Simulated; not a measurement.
# Cs on Hf(0001): change of the work function, part 2 of 4

Wanted: Δφ(θ) for Cs/Hf(0001), starting from the fcc site.

Plane-wave DFT, PBE, built-in PAW.

So far, work function, upper face (eV): step 2 (the clean slab) 4.33.

## Step 3: Adsorbate added, k-mesh 4×4×1, coverage 0.111 ML

System of this step: Cs/Hf(0001). The cell holds 37 atoms: 36 Hf and 1 Cs. Its edges and angles: a = 9.600 Å, b = 9.600 Å, c = 29.450 Å, α = 90.0°, β = 90.0°, γ = 60.0°. Vacuum lies along c.

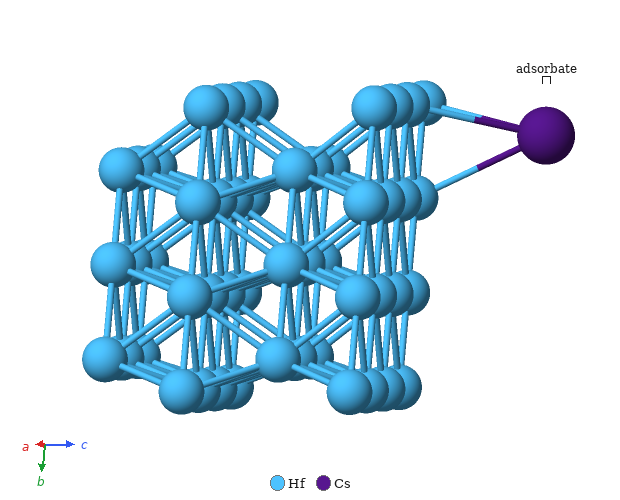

The cell of this step (hafnium blue, caesium purple). Some periodic images of atoms are drawn too.

The clean slab as it ended is repeated in the plane and the adsorbate is set on one face; the cell's size fixes the coverage, and the k-mesh shrinks with it to keep the sampling density about even. Adsorbate and upper layers relax, since the dipole depends on the height.

File input.yaml:

```yaml
crystal:
  lattice:
    - [9.6, 0.0, 0.0]
    - [4.8, 8.3138438763, 0.0]
    - [0.0, 0.0, 29.450464177]
  atoms:
    - { symbol: Hf, position: [0.2222222222, 0.2222222222, 0.3055978998] }
    - { symbol: Hf, position: [0.0, 0.0, 0.3915456113] }
    - { symbol: Hf, position: [0.2222222222, 0.2222222222, 0.4811743536] }
    - { symbol: Hf, position: [0.0, 0.0, 0.5619679284] }
    - { symbol: Hf, position: [0.2222222222, 0.5555555556, 0.3055978998] }
    - { symbol: Hf, position: [0.0, 0.3333333333, 0.3915456113] }
    - { symbol: Hf, position: [0.2222222222, 0.5555555556, 0.4811743536] }
    - { symbol: Hf, position: [0.0, 0.3333333333, 0.5619679284] }
    - { symbol: Hf, position: [0.2222222222, 0.8888888889, 0.3055978998] }
    - { symbol: Hf, position: [0.0, 0.6666666667, 0.3915456113] }
    - { symbol: Hf, position: [0.2222222222, 0.8888888889, 0.4811743536] }
    - { symbol: Hf, position: [0.0, 0.6666666667, 0.5619679284] }
    - { symbol: Hf, position: [0.5555555556, 0.2222222222, 0.3055978998] }
    - { symbol: Hf, position: [0.3333333333, 0.0, 0.3915456113] }
    - { symbol: Hf, position: [0.5555555556, 0.2222222222, 0.4811743536] }
    - { symbol: Hf, position: [0.3333333333, 0.0, 0.5619679284] }
    - { symbol: Hf, position: [0.5555555556, 0.5555555556, 0.3055978998] }
    - { symbol: Hf, position: [0.3333333333, 0.3333333333, 0.3915456113] }
    - { symbol: Hf, position: [0.5555555556, 0.5555555556, 0.4811743536] }
    - { symbol: Hf, position: [0.3333333333, 0.3333333333, 0.5619679284] }
    - { symbol: Hf, position: [0.5555555556, 0.8888888889, 0.3055978998] }
    - { symbol: Hf, position: [0.3333333333, 0.6666666667, 0.3915456113] }
    - { symbol: Hf, position: [0.5555555556, 0.8888888889, 0.4811743536] }
    - { symbol: Hf, position: [0.3333333333, 0.6666666667, 0.5619679284] }
    - { symbol: Hf, position: [0.8888888889, 0.2222222222, 0.3055978998] }
    - { symbol: Hf, position: [0.6666666667, 0.0, 0.3915456113] }
    - { symbol: Hf, position: [0.8888888889, 0.2222222222, 0.4811743536] }
    - { symbol: Hf, position: [0.6666666667, 0.0, 0.5619679284] }
    - { symbol: Hf, position: [0.8888888889, 0.5555555556, 0.3055978998] }
    - { symbol: Hf, position: [0.6666666667, 0.3333333333, 0.3915456113] }
    - { symbol: Hf, position: [0.8888888889, 0.5555555556, 0.4811743536] }
    - { symbol: Hf, position: [0.6666666667, 0.3333333333, 0.5619679284] }
    - { symbol: Hf, position: [0.8888888889, 0.8888888889, 0.3055978998] }
    - { symbol: Hf, position: [0.6666666667, 0.6666666667, 0.3915456113] }
    - { symbol: Hf, position: [0.8888888889, 0.8888888889, 0.4811743536] }
    - { symbol: Hf, position: [0.6666666667, 0.6666666667, 0.5619679284] }
    - { symbol: Cs, position: [0.1111111111, 0.1111111111, 0.6944021002] }
kpoints:
  mp_grid: { grid: [4, 4, 1] }
hamiltonian:
  xc: pbe
scf:
  occupations: { method: fermi_dirac, width: 0.1 }
  convergence: { dr2_threshold: 1.0e-08 }
efield:
  axis: 3
  dipole_correction: true
  ramp_position: 0.97
  ramp_width: 0.06
relax:
  f_tol: 0.02
  max_steps: 60
  constraints:
    - { sites: [0, 1, 4, 5, 8, 9, 12, 13, 16, 17, 20, 21, 24, 25, 28, 29, 32, 33] }
output:
  write_potential: true
  write_density: true
  volumetric_format: npy
```

On the command line:

```sh
dft run input.yaml --threads 4 --pin off --max-ram 16384MiB --backend cpu --events-out ev --progress --plain --runs-dir out
```

Numbers of over 12 decimals in the logs are rounded to 6 here.

The program printed:

```text
[...]
Crystal: 37 atoms, lattice volume = 2350.527 Å³
Basis set: ecut = 420 eV, 45873 PW (Γ), exchange–correlation on 144×144×400 points (8 copies of the dense FFT grid, shifted against one another)
Bands: 567, of which v1, the nominal top of the filled ones, is band 473 counted from 1 (472 counted from 0)
Symmetry: 6 space group operations
[...]
k-points: 4 of 16 (time reversal used)
[...]
SCF iter   1: F=—  HF=-571624.396278 eV  |F-HF|=—  |Δ(HF+E_count)|=         —  Δρ=4.96e-3  dr2=1.04e1  ethr=1.77e-3  p=1.237 e·Å  D=9.52e-2 V/Å  ΔV_dip=-2.80 eV  dr2_dipole=9.36e-1  V_vac-E_F(+/−)=1.62/4.43 eV  ⟨swp⟩=7.2  Hψ=7588  notcnv=0  defer=16
[...]
SCF iter  12: F=-571624.115401 eV  HF=-571624.115401 eV  |F-HF|=9.66e-9  |Δ(HF+E_count)|=   3.76e-8  Δρ=2.05e-7  dr2=1.60e-9  ethr=1.06e-12  p=1.084 e·Å  D=8.34e-2 V/Å  ΔV_dip=-2.46 eV  dr2_dipole=6.90e-12  V_vac-E_F(+/−)=1.92/4.38 eV  ⟨swp⟩=11.5  Hψ=20364  notcnv=0
SCF 1 converged in 12 iterations: F = -571624.115401 eV  dr2 = 1.60e-9
[...]
relax step   1: F+E_penalty+E_count = -571624.11540140 eV  Δ(F+E_penalty+E_count) = +0.000e0 eV  max|allowed force component| = 3.145e-1 eV/Å  Δτ_max = 0.0000 Å  (12 SCF iters, accepted)
[...]
SCF iter  10: F=-571624.134270 eV  HF=-571624.134270 eV  |F-HF|=4.42e-9  |Δ(HF+E_count)|=   2.72e-8  Δρ=3.18e-7  dr2=3.43e-9  ethr=1.06e-12  p=1.042 e·Å  D=8.02e-2 V/Å  ΔV_dip=-2.36 eV  dr2_dipole=9.19e-12  V_vac-E_F(+/−)=2.02/4.38 eV  ⟨swp⟩=12.0  Hψ=20851  notcnv=0
SCF 2 converged in 10 iterations: F = -571624.134270 eV  dr2 = 3.43e-9
[...]
relax step   2: F+E_penalty+E_count = -571624.13427034 eV  Δ(F+E_penalty+E_count) = -1.887e-2 eV  max|allowed force component| = 2.763e-1 eV/Å  Δτ_max = 0.0713 Å  (10 SCF iters, accepted)
SCF iter   1: F=—  HF=-571624.173440 eV  |F-HF|=—  |Δ(HF+E_count)|=         —  Δρ=7.03e-4  dr2=6.92e-2  ethr=1.84e-4  p=1.042 e·Å  D=8.02e-2 V/Å  ΔV_dip=-2.36 eV  dr2_dipole=1.10e-2  V_vac-E_F(+/−)=2.02/4.38 eV  ⟨swp⟩=4.0  Hψ=4053  notcnv=0  defer=35
[...]
SCF iter  10: F=-571624.172377 eV  HF=-571624.172377 eV  |F-HF|=6.98e-9  |Δ(HF+E_count)|=   1.53e-8  Δρ=2.38e-7  dr2=6.41e-9  ethr=1.06e-12  p=0.981 e·Å  D=7.55e-2 V/Å  ΔV_dip=-2.22 eV  dr2_dipole=1.60e-9  V_vac-E_F(+/−)=2.16/4.38 eV  ⟨swp⟩=12.2  Hψ=20740  notcnv=0
SCF 3 converged in 10 iterations: F = -571624.172377 eV  dr2 = 6.41e-9
relax step   3: F+E_penalty+E_count = -571624.17237655 eV  Δ(F+E_penalty+E_count) = -3.811e-2 eV  max|allowed force component| = 7.160e-2 eV/Å  Δτ_max = 0.1470 Å  (10 SCF iters, accepted)
[...]
relax step   4: F+E_penalty+E_count = -571624.17378548 eV  Δ(F+E_penalty+E_count) = -1.409e-3 eV  max|allowed force component| = 4.660e-2 eV/Å  Δτ_max = 0.0368 Å  (9 SCF iters, accepted)
SCF iter   1: F=—  HF=-571624.177680 eV  |F-HF|=—  |Δ(HF+E_count)|=         —  Δρ=2.52e-4  dr2=1.54e-2  ethr=7.29e-6  p=0.968 e·Å  D=7.45e-2 V/Å  ΔV_dip=-2.20 eV  dr2_dipole=1.37e-3  V_vac-E_F(+/−)=2.19/4.38 eV  ⟨swp⟩=2.0  Hψ=3130  notcnv=0  defer=43
[...]
SCF iter   8: F=-571624.174839 eV  HF=-571624.174839 eV  |F-HF|=3.61e-9  |Δ(HF+E_count)|=   4.73e-8  Δρ=2.87e-7  dr2=3.17e-9  ethr=1.06e-12  p=0.964 e·Å  D=7.42e-2 V/Å  ΔV_dip=-2.19 eV  dr2_dipole=1.03e-10  V_vac-E_F(+/−)=2.19/4.38 eV  ⟨swp⟩=11.8  Hψ=21128  notcnv=0
SCF 5 converged in 8 iterations: F = -571624.174839 eV  dr2 = 3.17e-9
relax step   5: F+E_penalty+E_count = -571624.17483865 eV  Δ(F+E_penalty+E_count) = -1.053e-3 eV  max|allowed force component| = 1.246e-2 eV/Å  Δτ_max = 0.0066 Å  (8 SCF iters, accepted)
NSCF: frozen V_eff on 4 k-points
[...]
SCF converged after 8 iterations
Free energy (F): -571624.174839 eV
[...]
Internal energy: -571622.441267 eV  (E = F + TS)
E sigma→0 (E₀):  -571623.308053 eV
Entropy (-TS):   -1.733572 eV (-46.853 meV/atom)
Fermi energy:    4.946779 eV
Dipole field:    D = 0.074238 V/Å  (p = 0.964344 e·Å, saw-weighted, corrected)
Work function:   Φ+ = 2.1938 eV   Φ− = 4.3801 eV
[...]
--- Forces (eV/Å), atoms counted from 1 ---
  atom   1  Hf    -0.00679809    -0.00392488     0.64484224
  atom   2  Hf    -0.01080692    -0.00623938    -0.68609455
  atom   3  Hf     0.00194811     0.00112474    -0.00542126
  atom   4  Hf    -0.00320053    -0.00184783     0.00557739
  atom   5  Hf    -0.00315054     0.00181896     0.66382662
  atom   6  Hf    -0.00000000     0.01247876    -0.68609455
  atom   7  Hf     0.00010897    -0.00006291     0.00061008
  atom   8  Hf    -0.00000000     0.00369565     0.00557739
  atom   9  Hf     0.00000000     0.00784976     0.64484224
  atom  10  Hf     0.01965432    -0.01134743    -0.62443715
  atom  11  Hf     0.00000000    -0.00224949    -0.00542126
  atom  12  Hf    -0.00042489     0.00024531    -0.00078106
  atom  13  Hf     0.00000000    -0.00363793     0.66382662
  atom  14  Hf     0.01080692    -0.00623938    -0.68609455
  atom  15  Hf    -0.00000000     0.00012583     0.00061008
  atom  16  Hf     0.00320053    -0.00184783     0.00557739
  atom  17  Hf     0.00315054     0.00181896     0.66382662
  atom  18  Hf     0.02531346     0.01461473    -0.65637762
  atom  19  Hf    -0.00010897    -0.00006291     0.00061008
  atom  20  Hf     0.00324360     0.00187269     0.00078835
  atom  21  Hf    -0.00380417     0.00219634     0.65915174
  atom  22  Hf    -0.00000000    -0.02922947    -0.65637762
  atom  23  Hf    -0.00044267     0.00025558     0.00247259
  atom  24  Hf     0.00000000    -0.00374538     0.00078835
  atom  25  Hf     0.00679809    -0.00392488     0.64484224
  atom  26  Hf    -0.00000000     0.02269485    -0.62443715
  atom  27  Hf    -0.00194811     0.00112474    -0.00542126
  atom  28  Hf     0.00000000    -0.00049062    -0.00078106
  atom  29  Hf     0.00000000    -0.00439268     0.65915174
  atom  30  Hf    -0.02531346     0.01461473    -0.65637762
  atom  31  Hf     0.00000000    -0.00051115     0.00247259
  atom  32  Hf    -0.00324360     0.00187269     0.00078835
  atom  33  Hf     0.00380417     0.00219634     0.65915174
  atom  34  Hf    -0.01965432    -0.01134743    -0.62443715
  atom  35  Hf     0.00044267     0.00025558     0.00247259
  atom  36  Hf     0.00042489     0.00024531    -0.00078106
  atom  37  Cs    -0.00000000    -0.00000000    -0.01245580
  max |Σ_I F_I| component: 1.63e-5 eV/Å
--- Band table (eV) ---
  k-point 0: bands = [... 469 lower, 4.9027, 4.9403, 4.9403, 4.9698, 4.9796, 4.9796, 4.9873, 4.9873, ... 90 higher]
  k-point 1: bands = [... 469 lower, 4.8865, 4.8964, 4.9133, 4.9147, 4.9462, 5.0028, 5.0033, 5.0583, ... 90 higher]
  k-point 2: bands = [... 469 lower, 4.7862, 4.7969, 4.9442, 4.9475, 4.9547, 4.9552, 5.0625, 5.1786, ... 90 higher]
  k-point 3: bands = [... 469 lower, 4.8567, 4.8870, 4.8962, 4.9782, 4.9844, 5.0246, 5.0398, 5.0835, ... 90 higher]
--- Relaxed structure (5 steps of the walk, 5 accepted, 0 SCFs on fresh bases) ---
  F+E_penalty+E_count = -571624.17483865 eV   max|allowed force component| = 1.246e-2 eV/Å
  atoms:
    - { symbol: Hf, position: [0.222222, 0.222222, 0.305598] }
    - { symbol: Hf, position: [1.1111101403313754e-11, 1.1111101403313758e-11, 0.391546] }
    - { symbol: Hf, position: [0.222793, 0.222793, 0.480384] }
    - { symbol: Hf, position: [0.000743118, 0.000743118, 0.560975] }
    - { symbol: Hf, position: [0.222222, 0.555556, 0.305598] }
    - { symbol: Hf, position: [1.1111112030448567e-11, 0.333333, 0.391546] }
    - { symbol: Hf, position: [0.221902, 0.555716, 0.481741] }
    - { symbol: Hf, position: [0.000743118, 0.331847, 0.560975] }
    - { symbol: Hf, position: [0.222222, 0.888889, 0.305598] }
    - { symbol: Hf, position: [-2.2222224060897133e-11, 0.666667, 0.391546] }
    - { symbol: Hf, position: [0.222793, 0.887747, 0.480384] }
    - { symbol: Hf, position: [-0.000544049, 0.666939, 0.563076] }
    - { symbol: Hf, position: [0.555556, 0.222222, 0.305598] }
    - { symbol: Hf, position: [0.333333, 1.1111101403313758e-11, 0.391546] }
    - { symbol: Hf, position: [0.555716, 0.221902, 0.481741] }
    - { symbol: Hf, position: [0.331847, 0.000743118, 0.560975] }
    - { symbol: Hf, position: [0.555556, 0.555556, 0.305598] }
    - { symbol: Hf, position: [0.333333, 0.333333, 0.391546] }
    - { symbol: Hf, position: [0.555716, 0.555716, 0.481741] }
    - { symbol: Hf, position: [0.332148, 0.332148, 0.562732] }
    - { symbol: Hf, position: [0.555556, 0.888889, 0.305598] }
    - { symbol: Hf, position: [0.333333, 0.666667, 0.391546] }
    - { symbol: Hf, position: [0.557177, 0.888078, 0.481146] }
    - { symbol: Hf, position: [0.332148, 0.669037, 0.562732] }
    - { symbol: Hf, position: [0.888889, 0.222222, 0.305598] }
    - { symbol: Hf, position: [0.666667, -2.2222234688031943e-11, 0.391546] }
    - { symbol: Hf, position: [0.887747, 0.222793, 0.480384] }
    - { symbol: Hf, position: [0.666939, -0.000544049, 0.563076] }
    - { symbol: Hf, position: [0.888889, 0.555556, 0.305598] }
    - { symbol: Hf, position: [0.666667, 0.333333, 0.391546] }
    - { symbol: Hf, position: [0.888078, 0.557177, 0.481146] }
    - { symbol: Hf, position: [0.669037, 0.332148, 0.562732] }
    - { symbol: Hf, position: [0.888889, 0.888889, 0.305598] }
    - { symbol: Hf, position: [0.666667, 0.666667, 0.391546] }
    - { symbol: Hf, position: [0.888078, 0.888078, 0.481146] }
    - { symbol: Hf, position: [0.666939, 0.666939, 0.563076] }
    - { symbol: Cs, position: [0.111111, 0.111111, 0.685534] }
```

Run time: 33 min. Hardware: 4 threads of Arm Neoverse V1, shared host; peak memory 7.9 GiB; 2.1 h of CPU time.

The steps of the relaxation:

| step | energy less that of the first step (eV) | largest force component (eV/Å) |
| --- | --- | --- |
| 1 | 0.0000 | 0.3145 |
| 2 | -0.0189 | 0.2763 |
| 3 | -0.0570 | 0.0716 |
| 4 | -0.0584 | 0.0466 |
| 5 | -0.0594 | 0.0125 |

Forces are held to the 6 operations that the run works with; a distortion that breaks them can't arise in this run.

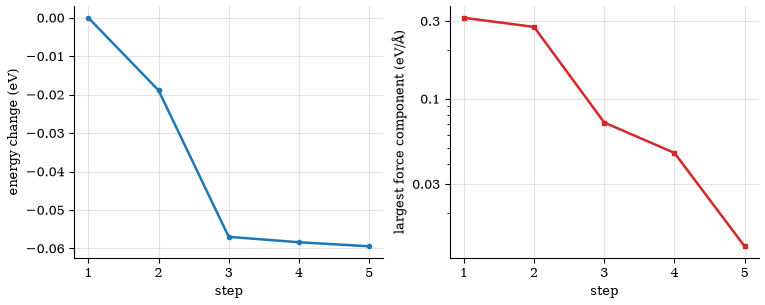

Energy and largest force along the relaxation.

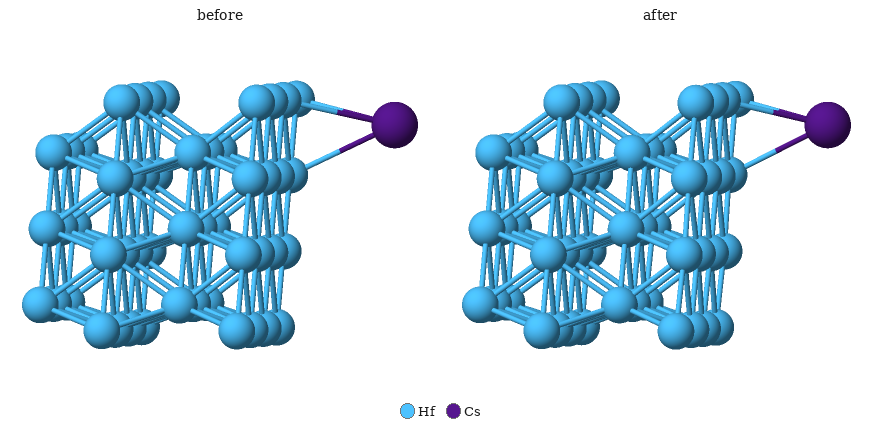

Before and after, at one scale.

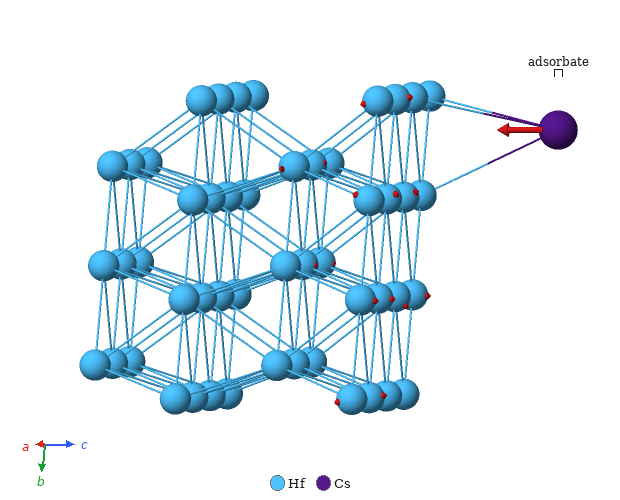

Displacements in the relaxation, exaggerated; the longest in the cell stands for 0.26 Å. Some periodic images of atoms are drawn too.

The atoms that moved most (Å):

| atom | dx | dy | dz | length |
| --- | --- | --- | --- | --- |
| Cs37 | 0.000 | 0.000 | -0.261 | 0.261 |
| Hf28 | 0.000 | -0.005 | 0.033 | 0.033 |
| Hf36 | 0.004 | 0.002 | 0.033 | 0.033 |
| Hf12 | -0.004 | 0.002 | 0.033 | 0.033 |
| Hf16 | -0.011 | 0.006 | -0.029 | 0.032 |
| Hf8 | 0.000 | -0.012 | -0.029 | 0.032 |
| Hf4 | 0.011 | 0.006 | -0.029 | 0.032 |
| Hf20 | -0.017 | -0.010 | 0.023 | 0.030 |

The relaxed structure:

```xyz
37
Lattice="9.6000 0.0000 0.0000 4.8000 8.3138 0.0000 0.0000 0.0000 29.4505" Properties=species:S:1:pos:R:3
Hf    3.2000    1.8475    9.0000
Hf    0.0000    0.0000   11.5312
Hf    3.2082    1.8523   14.1475
Hf    0.0107    0.0062   16.5210
Hf    4.8000    4.6188    9.0000
Hf    1.6000    2.7713   11.5312
Hf    4.7977    4.6201   14.1875
Hf    1.6000    2.7589   16.5210
Hf    6.4000    7.3901    9.0000
Hf    3.2000    5.5426   11.5312
Hf    6.4000    7.3806   14.1475
Hf    3.1961    5.5448   16.5829
Hf    6.4000    1.8475    9.0000
Hf    3.2000    0.0000   11.5312
Hf    6.4000    1.8449   14.1875
Hf    3.1893    0.0062   16.5210
Hf    8.0000    4.6188    9.0000
Hf    4.8000    2.7713   11.5312
Hf    8.0023    4.6201   14.1875
Hf    4.7829    2.7614   16.5727
Hf    9.6000    7.3901    9.0000
Hf    6.4000    5.5426   11.5312
Hf    9.6117    7.3833   14.1700
Hf    6.4000    5.5623   16.5727
Hf    9.6000    1.8475    9.0000
Hf    6.4000    0.0000   11.5312
Hf    9.5918    1.8523   14.1475
Hf    6.4000   -0.0045   16.5829
Hf   11.2000    4.6188    9.0000
Hf    8.0000    2.7713   11.5312
Hf   11.2000    4.6323   14.1700
Hf    8.0171    2.7614   16.5727
Hf   12.8000    7.3901    9.0000
Hf    9.6000    5.5426   11.5312
Hf   12.7883    7.3833   14.1700
Hf    9.6039    5.5448   16.5829
Cs    1.6000    0.9238   20.1893
```

Numbers from this step:

| Property | Result |
| --- | --- |
| energy at zero smearing | -571623.3081 eV |
| work function, upper face | 2.194 eV |
| work function, lower face | 4.380 eV |
| dipole along the normal | 0.9643 e·Å |
| step between the vacuum levels | -2.186 eV |

Running mean over 2.5312 Å of the planar mean; the ramp of the sawtooth is left out. Table of electron's electrostatic potential energy less the Fermi level by z:

| z (Å) | electron's electrostatic potential energy less the Fermi level (eV) |
| --- | --- |
| 4 | 4.38 |
| 5 | 4.35 |
| 6 | 4.13 |
| 7 | 2.30 |
| 8 | -4.04 |
| 9 | -7.41 |
| 10 | -7.30 |
| 11 | -7.26 |
| 12 | -7.08 |
| 13 | -6.70 |
| 14 | -7.24 |
| 15 | -8.01 |
| 16 | -7.90 |
| 17 | -6.71 |
| 18 | -1.18 |
| 19 | 2.27 |
| 20 | 1.81 |
| 21 | 1.59 |
| 22 | 1.98 |
| 23 | 2.17 |
| 24 | 2.19 |
| 25 | 2.19 |
| 26 | 2.19 |

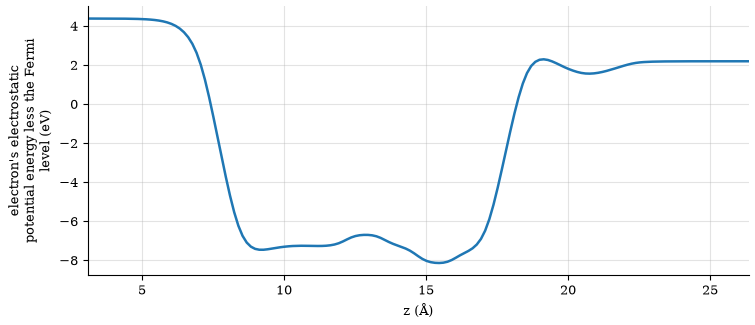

Electron's electrostatic potential energy less the Fermi level, plotted against z.

The relaxation took 5 steps and lowered the energy by 0.059 eV; the largest force on the free atoms ends at 0.012 eV/Å.

The covered face has 2.19 eV, -2.14 eV against the clean one; the bare back face has moved by -0.00 eV, a measure of how thin the slab is.

[end of part 2 of 4]

[Logs are printed without paths, hosts, clocks, repeated set-up lines and the standing remarks that a program may print on its own settings, such as how far it seeks lower states.]

[Hosts, paths, dates, database ids (printed as entryN), source tags and the programs' standing remarks are cut or masked in the printed files.]

[Maps of the electrostatic potential energy from the program leave out the sawtooth potential of an applied field or a dipole correction, so their vacuum need not be flat; planar profiles and work functions include it.]
